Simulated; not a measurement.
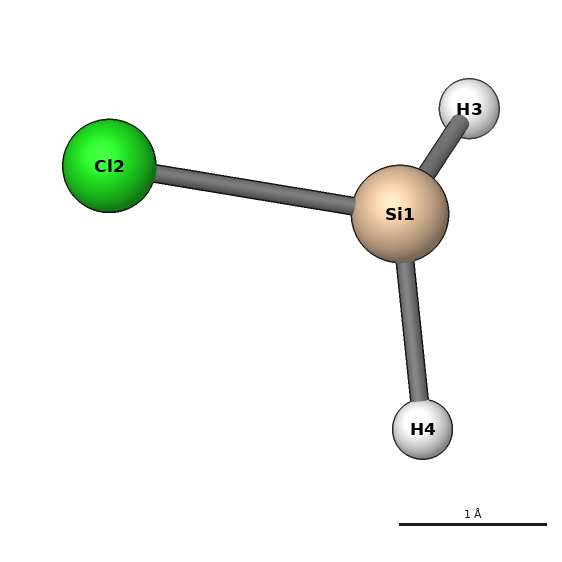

The picture comes from a calculation with the program.

Numbered structure. The species is neutral and a spin doublet. Geometry: moved along internal coordinates away from the minimum.

Estimate the angles Cl2–Si1–H3, Cl2–Si1–H4, H3–Si1–H4.

```
     angle  degrees
Cl2–Si1–H3    113.0
Cl2–Si1–H4    106.2
 H3–Si1–H4    111.2
```

Cost: the run behind this (4 atoms in its input) took 0.75 s of wall time on 2 threads (processor not recorded). The program was a development build.
